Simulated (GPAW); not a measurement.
# YAl₃: crystal density minus free atoms

YAl₃ in the cubic space group Pm3̄m; a = 4.262 Å. Plotted is the density by PBE in GPAW (a 450 eV cutoff and 6 × 6 × 6 k-points) minus the superposed densities of free spherical atoms, in a plane that holds the shortest Y–Al distance. The geometry is the one relaxed with PBE. Red marks more electrons than in the free atoms, blue fewer; grey discs hide the 0.65 Å about each nucleus in or near the plane.

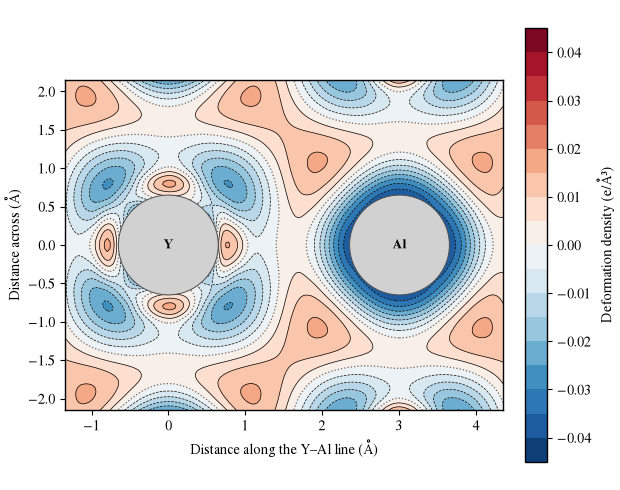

Y and Al are 3.01 Å apart. Along the line between them the deformation density peaks 0.75 Å from Y, at 0.029 e/Å³; halfway it is 0.002 e/Å³. There is no strong ridge between the nuclei, as is usual for metals, whose bonding electrons are spread over the whole crystal. Counted over the region closer to an atom than to any other, the charges are Al −0.01 e and Y +0.02 e (positive where electrons were lost). In the whole cell, more than half an ångström from the nuclei, the deformation density runs from −0.066 to 0.040 e/Å³. Whether YAl₃ takes this structure at room conditions isn't tested here.

Unless a measurement is named, the values are calculated.

Cost of the run (GPAW, SCF and density, PBE, YAl3, 4 atoms, k-mesh 6×6×6, cutoff 450 eV): 11 s of wall time on 4 MPI ranks of Arm Neoverse N1, shared host.
